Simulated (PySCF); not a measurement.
C$_{3}$H$_{9}$Al: geometry relaxation

- system: C$_{3}$H$_{9}$Al, SMILES [CH3][Al]([CH3])[CH3]
- method: PBE0-D3(BJ)/def2-SVPD geometry optimisation, gas phase (PySCF 2.14.0)

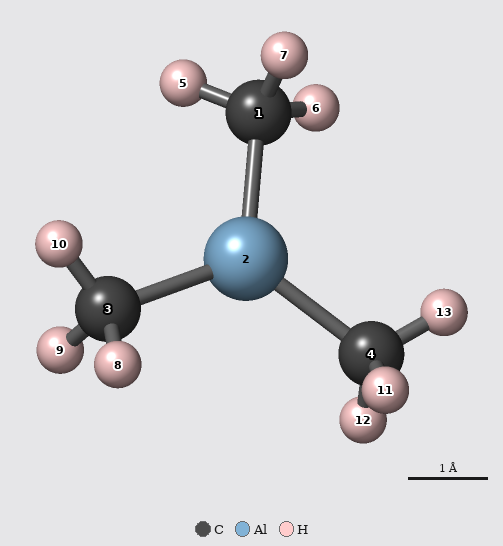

*The starting structure (ball-and-stick view, seen at a tilt; atoms are numbered from 1 in the order of the input). Sticks mark near contacts.*

### Results in brief

```tsv
quantity	value
outcome	converged
total energy	−361.763492 hartree
dipole moment	0.00 D
point group	C1
hardware	1 CPU thread, shared host
wall time	47 s
peak memory	0.59 GiB
```

### The input
```
{"job": {"xc": "PBE0", "basis": "def2-SVPD", "d3": "d3bj", "grid": 2, "kind": "geom"}, "charge": 0, "multiplicity": 1}
C      1.961986    -0.067577    -0.344844
Al    -0.001466     0.002168     0.001378
C     -1.169763     1.167402    -1.119832
C     -0.791427    -1.098780     1.465913
H      2.206502     0.153905    -1.389253
H      2.389216    -1.050483    -0.119095
H      2.522753     0.653591     0.259366
H     -2.019038     1.569612    -0.557238
H     -1.597904     0.636541    -1.976905
H     -0.626486     2.024348    -1.532835
H     -1.435206    -0.513872     2.131401
H     -1.415747    -1.915041     1.086760
H     -0.023420    -1.561814     2.095184
```

The first line tells a small driver script what to run in PySCF; the rest is the geometry in Å.

Launched with:
```bash
OMP_NUM_THREADS=1 python <driver script> task.json out
```

### Output
```
step   0  E = -361.76208496  max force = 0.011298
step   1  E = -361.76001308  max force = 0.008628
step   2  E = -361.76187672  max force = 0.005425
step   3  E = -361.76348425  max force = 0.000704
step   4  E = -361.76349166  max force = 0.000291
optimisation converged
```

### Trajectory as extended XYZ (Å, eV, eV/Å), 5 frames, from step=0 to step=4
```
13
Properties=species:S:1:pos:R:3:forces:R:3 step=0 energy=-9844.04774
C     1.9620   -0.0676   -0.3448   -0.5810  -0.0740  -0.0118
Al   -0.0015    0.0022    0.0014   -0.0136  -0.0109  -0.0047
C    -1.1698    1.1674   -1.1198    0.3623  -0.2194   0.3939
C    -0.7914   -1.0988    1.4659    0.3462   0.3135  -0.3391
H     2.2065    0.1539   -1.3893    0.0055   0.0859  -0.2281
H     2.3892   -1.0505   -0.1191    0.0464  -0.2231   0.0973
H     2.5227    0.6536    0.2594    0.0661   0.2100   0.1939
H    -2.0190    1.5696   -0.5572   -0.1867   0.0353   0.1590
H    -1.5979    0.6365   -1.9769   -0.0661  -0.2119  -0.1871
H    -0.6265    2.0244   -1.5328    0.1657   0.1465  -0.0835
H    -1.4352   -0.5139    2.1314   -0.1672   0.1910   0.0956
H    -1.4158   -1.9150    1.0868   -0.1592  -0.1635  -0.1732
H    -0.0234   -1.5618    2.0952    0.1815  -0.0794   0.0879
13
Properties=species:S:1:pos:R:3:forces:R:3 step=1 energy=-9843.99136
C     1.4162    0.6725   -1.1989    0.2930  -0.2248   0.2582
Al    0.0131    0.0064    0.0000    0.0043  -0.0206   0.0269
C    -1.8431    0.5984   -0.2324    0.0883   0.1975  -0.3534
C     0.4428   -1.2650    1.4336   -0.4437   0.0613   0.0510
H     1.2040    0.9670   -2.2347   -0.2017  -0.0201  -0.0048
H     2.1717   -0.1356   -1.2209    0.0516   0.1208  -0.1336
H     1.9297    1.5289   -0.7235   -0.0300  -0.0024  -0.0078
H    -2.5124    0.7268    0.6287    0.1189  -0.0671   0.1392
H    -2.3748   -0.0553   -0.9478    0.0349  -0.0153   0.0195
H    -1.7578    1.5761   -0.7440   -0.1796  -0.0237   0.0475
H    -0.0929   -0.8952    2.3282    0.0855  -0.0924   0.0487
H    -0.0664   -2.2147    1.1822    0.0487  -0.0156   0.0356
H     1.4688   -1.5109    1.7298    0.1299   0.1024  -0.1272
13
Properties=species:S:1:pos:R:3:forces:R:3 step=2 energy=-9844.04207
C     1.4311    0.6592   -1.1851    0.2292  -0.1629   0.1348
Al    0.0124    0.0075   -0.0001   -0.0091  -0.0004   0.0033
C    -1.8380    0.6076   -0.2496    0.0546   0.1802  -0.2492
C     0.4211   -1.2604    1.4363   -0.2790  -0.0040   0.1023
H     1.1756    0.9556   -2.2117   -0.1380   0.0085   0.0058
H     2.2003   -0.1319   -1.2438    0.0257   0.0771  -0.0748
H     1.9384    1.5233   -0.7184   -0.0234   0.0097  -0.0162
H    -2.4820    0.7085    0.6353    0.0725  -0.0692   0.0903
H    -2.3701   -0.0534   -0.9570    0.0093  -0.0203   0.0231
H    -1.7946    1.5936   -0.7466   -0.1119  -0.0165   0.0271
H    -0.0899   -0.9072    2.3505    0.0575  -0.0633   0.0240
H    -0.0695   -2.2213    1.1927    0.0414  -0.0074   0.0282
H     1.4641   -1.4816    1.6976    0.0710   0.0684  -0.0987
13
Properties=species:S:1:pos:R:3:forces:R:3 step=3 energy=-9844.08582
C     1.4608    0.6345   -1.1635    0.0088  -0.0297   0.0078
Al    0.0123    0.0073    0.0032   -0.0016   0.0066  -0.0092
C    -1.8250    0.6348   -0.2916    0.0295   0.0362  -0.0068
C     0.3780   -1.2609    1.4562   -0.0256  -0.0046   0.0092
H     1.1094    0.9424   -2.1609    0.0006   0.0111   0.0039
H     2.2546   -0.1175   -1.2995   -0.0065  -0.0067  -0.0022
H     1.9522    1.5171   -0.7169   -0.0053   0.0193  -0.0029
H    -2.4182    0.6710    0.6355   -0.0184  -0.0133  -0.0022
H    -2.3575   -0.0449   -0.9795   -0.0103  -0.0228   0.0074
H    -1.8647    1.6323   -0.7584    0.0085  -0.0043   0.0111
H    -0.0788   -0.9409    2.4076    0.0088   0.0161  -0.0012
H    -0.0739   -2.2428    1.2297    0.0109  -0.0071  -0.0106
H     1.4498   -1.4329    1.6384    0.0007  -0.0007  -0.0043
13
Properties=species:S:1:pos:R:3:forces:R:3 step=4 energy=-9844.08602
C     1.4624    0.6331   -1.1626    0.0040  -0.0068   0.0016
Al    0.0120    0.0083    0.0023    0.0005   0.0006  -0.0015
C    -1.8248    0.6352   -0.2913    0.0080   0.0149  -0.0003
C     0.3763   -1.2597    1.4551   -0.0104  -0.0097   0.0061
H     1.1107    0.9428   -2.1593    0.0018   0.0052  -0.0012
H     2.2549   -0.1199   -1.2995   -0.0048  -0.0015   0.0003
H     1.9533    1.5165   -0.7164   -0.0029   0.0034  -0.0022
H    -2.4192    0.6676    0.6356   -0.0065  -0.0052  -0.0034
H    -2.3569   -0.0466   -0.9782   -0.0003  -0.0061   0.0026
H    -1.8660    1.6332   -0.7562    0.0003  -0.0009   0.0026
H    -0.0781   -0.9376    2.4069    0.0037   0.0061  -0.0024
H    -0.0742   -2.2423    1.2286    0.0049   0.0005  -0.0013
H     1.4486   -1.4311    1.6351    0.0016  -0.0005  -0.0009
```

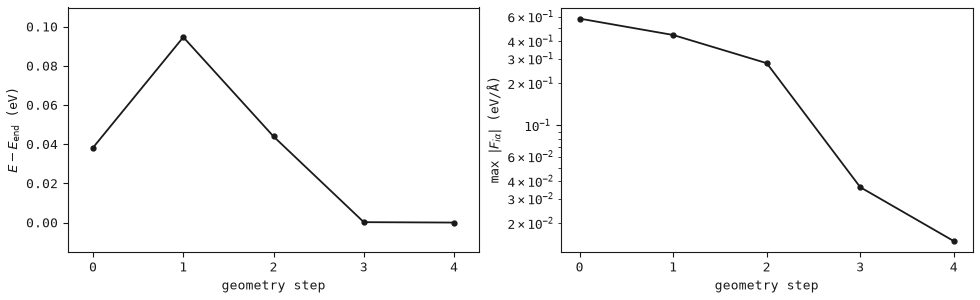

*Progress of the relaxation, step by step (steps are counted from 0).*

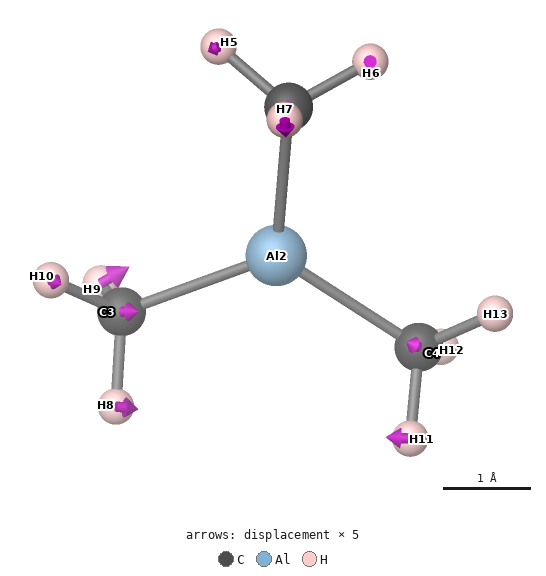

*The starting structure with the displacements as pink arrows, magnified 5 times (ball-and-stick view, seen at a tilt). The two geometries are laid on each other by the best rigid fit.*

After 4 geometry steps the energy has fallen by 0.038 eV. The largest force component goes from 0.58 to 0.015 eV/Å. The largest move after the best rigid fit is that of H9, 0.080 Å. By element the largest moves are H 0.080 Å, C 0.046 Å, Al 0.015 Å. Among the contacts that change: Al2–C4 1.995 → 1.962 Å, Al2–C3 1.995 → 1.963 Å, C1–H5 1.095 → 1.101 Å. Among the angles that change: Al2–C1–H7 112.7° → 110.1°. (Atoms are counted from 1 in the order of the input.)

Hardware: one thread of Arm Neoverse V1. The machine was shared with other jobs.
